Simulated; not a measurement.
**NbP3: a trial structure relaxed**

Aim: relax NbP3 from this start, AlF3 type (R-3c, No. 167), and see where it ends.

Program: an electronic-structure code. Level of theory: DFT PBE, scalar-relativistic, plane waves, PAW. These are calculated values, not measurements.

## 1. The starting structure

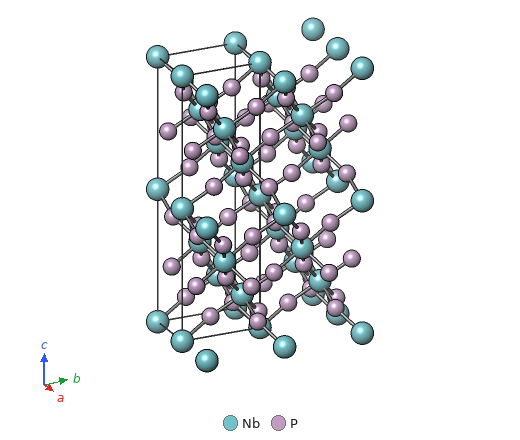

Start, viewed slightly off an axis; niobium teal, phosphorus pink. 2×2×1 cells are drawn. Atoms on the faces are drawn again on the opposite ones. The cell drawn here is the conventional one.

Coordinates:

```
Nb P
1.0
     2.93713    1.69575    4.94285
    -2.93713    1.69575    4.94285
     0.00000   -3.39151    4.94285
Nb P
2 6
Cartesian
  0.0000 0.0000 7.4143
  0.0000 0.0000 0.0000
  -0.4259 -1.6958 6.1786
  1.6815 0.4791 6.1786
  -1.2556 1.2167 6.1786
  0.4259 1.6958 8.6500
  -1.6815 -0.4791 8.6500
  1.2556 -1.2167 8.6500
```

## 2. Quick check of gap, pressure and forces

input.yaml reads:

```yaml
crystal:
  lattice:
    - [2.9371335903, 1.6957548689, 4.9428546276]
    - [-2.9371335903, 1.6957548689, 4.9428546276]
    - [0.0, -3.3915097379, 4.9428546276]
  atoms:
    - { symbol: Nb, position: [0.5, 0.5, 0.5] }
    - { symbol: Nb, position: [0.0, 0.0, 0.0] }
    - { symbol: P, position: [0.1775, 0.3225, 0.75] }
    - { symbol: P, position: [0.75, 0.1775, 0.3225] }
    - { symbol: P, position: [0.3225, 0.75, 0.1775] }
    - { symbol: P, position: [0.8225, 0.6775, 0.25] }
    - { symbol: P, position: [0.25, 0.8225, 0.6775] }
    - { symbol: P, position: [0.6775, 0.25, 0.8225] }
basis:
  ecutwfc: 420
kpoints:
  mp_grid: { grid: [6, 6, 6] }
hamiltonian:
  xc: pbe
scf:
  occupations: { method: gaussian, width: 0.1 }
  lower_state_search: "off"
output:
  forces: true
  stress: true
  eigenvalues: true
```

Run with:

```console
> dft run input.yaml --threads 1 --pin off --max-ram 2560MiB --backend cpu --events-out ev --progress --plain --runs-dir out
```

The log of the run, cut to the lines that bear on the results:

```text
[...]
SCF converged after 6 iterations
Free energy (F): -13626.579260 eV
[...]
E sigma→0 (E₀):  -13626.565460 eV
Entropy (-TS):   -0.027601 eV (-3.450 meV/atom)
Fermi energy:    9.623841 eV
[...]
--- Forces (eV/Å), atoms counted from 1 ---
  atom   1  Nb     0.00000000    -0.00000000     0.00000000
  atom   2  Nb     0.00000000     0.00000000     0.00000000
  atom   3  P     -1.73039856     0.00000000     0.00000000
  atom   4  P      0.86519928    -1.49856911    -0.00000000
  atom   5  P      0.86519928     1.49856911     0.00000000
  atom   6  P      1.73039856     0.00000000    -0.00000000
  atom   7  P     -0.86519928     1.49856911     0.00000000
  atom   8  P     -0.86519928    -1.49856911    -0.00000000
[...]
--- Stress (GPa, compression-positive) ---
       52.461410       0.000000       0.000000
        0.000000      52.461410      -0.000000
        0.000000      -0.000000      53.148998
  P = ⅓ Tr σ = 52.6906 GPa (526.906 kbar)
--- Band table (eV; the first three rows and the last of 32) ---
[...]
```

It took 5.3 s on 1 thread of Intel Xeon 6975P-C (Granite Rapids), shared host; peak memory 0.52 GiB.

From the probe: pressure 52.7 GPa, largest force 1.73 eV/Å, gap on this mesh none (metal). Stress or forces are large, so a loose relaxation on a coarse mesh comes first.

(Continued in part 2 of 3.)
